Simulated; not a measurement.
Program: an electronic-structure code.

```
crystal:
  lattice:
    - [-0.02418, 4.287544, 0.061571]
    - [4.223592, -0.02418, -0.00736]
    - [2.113227, 2.018574, -8.15359]
  atoms:
    - { symbol: Sc, position: [0.487068, 0.004506, 0.002639] }
    - { symbol: Sc, position: [0.990811, 0.448285, 0.011887] }
    - { symbol: Ca, position: [0.306368, 0.347162, 0.360627] }
    - { symbol: Ca, position: [0.668596, 0.63471, 0.65516] }
    - { symbol: Na, position: [0.120802, 0.15727, 0.74075] }
    - { symbol: Na, position: [0.893801, 0.876541, 0.260352] }
kpoints:
  mp_grid: { grid: [3, 3, 1], shift: [0, 0, 0] }
magnetization:
  spin_polarized: false
scf:
  occupations: { method: fermi_dirac, width: 0.0602 }
hamiltonian:
  pseudopotentials: { kind: paw }
  xc: hse06
basis:
  ecutwfc: 420
  fft_grid_basis: typed
output:
  forces: true
  stress: true
  eigenvalues: true
  bader: true
  populations: true
  elf: true
  write_potential: true
  volumetric_format: npy
  dos:
    e_range: [-12, 8]
    de: 0.05
    projected: { site_lists: { Ca: [Ca], Na: [Na], Sc: [Sc] } }
    method: { smearing: { sigma: 0.1, scheme: gaussian } }
```

System: NaCaSc (P1, 6 atoms in the cell).
Method: DFT, PAW plane waves, HSE06; cutoff 420 eV, 3×3×1 k-mesh, Fermi–Dirac smearing of 0.0602 eV.

How does the iteration go?

Answer. It converged, after 50 iterations in all. There are 5 passes, of 11, 13, 10, 11 and 5 iterations. In pass 2 (steps counted along the axis), the residual falls unevenly and jumps up by a factor of two or more twice on the way down, most sharply at step 16 (by a factor of about 15). Each pass of the outer loop starts from a smaller residual than the one before, as the exchange operator settles.

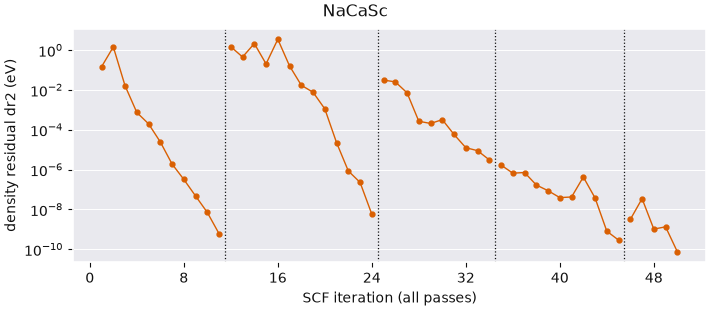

SCF iterations of a calculation: density residual dr2. The run starts with a semilocal functional; after that each stretch between dotted lines is one SCF of the hybrid functional between two exact rebuilds of the exchange operator by the outer loop. The starting density is a sum of atomic densities corrected by a trained network. The program stopped pass 3 early, since the exchange operator was about to change.

Timing: the run behind this (6 atoms in its input) took 83 s (wall time) on 2 threads (processor not recorded). The program was a development build.
